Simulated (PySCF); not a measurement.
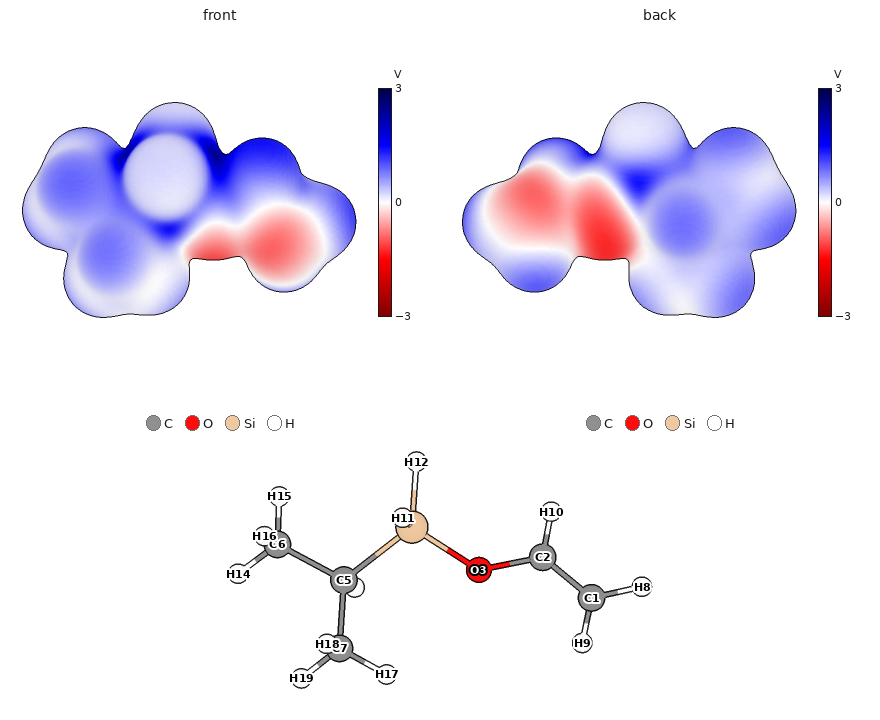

*C₅H₁₂OSi (SMILES C=CO[SiH2]C(C)C). The electrostatic potential painted on the density surface at 0.004 e/bohr³, seen from the front and from behind; the colour scale runs from red (negative) to blue (positive). The bare structure is drawn below in the same view.*

Geometry: GFN2-xTB.

The calculation used PBE0/pcSseg-1, SCF density, gas phase, non-relativistic (PySCF).

Input file:

```
{"job": {"kind": "nmr", "xc": "PBE0", "basis": "pcSseg-1"}, "charge": 0, "multiplicity": 1}
C      3.677973    -0.655638     0.456654
C      2.766007     0.216091     0.063687
O      1.450619    -0.071814     0.052138
Si     0.174795     0.834901    -0.396774
C     -1.306591    -0.311300    -0.089304
C     -2.593983     0.361671    -0.551244
C     -1.423433    -0.720025     1.378128
H      4.720713    -0.402035     0.457757
H      3.400276    -1.641290     0.784546
H      3.029587     1.212952    -0.269446
H      0.104971     2.057001     0.413865
H      0.291305     1.219049    -1.808674
H     -1.178434    -1.225612    -0.678841
H     -3.450035    -0.295901    -0.403890
H     -2.539279     0.621094    -1.605718
H     -2.769091     1.275819     0.011973
H     -0.513643    -1.212218     1.713084
H     -1.593771     0.153197     2.005133
H     -2.257788    -1.406690     1.520120
```

Launched as:

```sh
OMP_NUM_THREADS=1 python probes_run.py task.json out
```

Q: Describe the electrostatic potential map.

A: The most negative region (about −1.2 V) lies over O3, the most positive (about +2.2 V) over Si4. O3 is a likely acceptor of a hydrogen bond.

Q: What dipole moment does the calculation give?

A: Its dipole moment is 0.79 D.

Time and hardware: the PBE0/pcSseg-1 NMR shielding run behind this (19 atoms in its input) took 51 s of wall time on one thread of Arm Neoverse V1, with a peak memory of 0.83 GiB. The host was shared with other jobs.
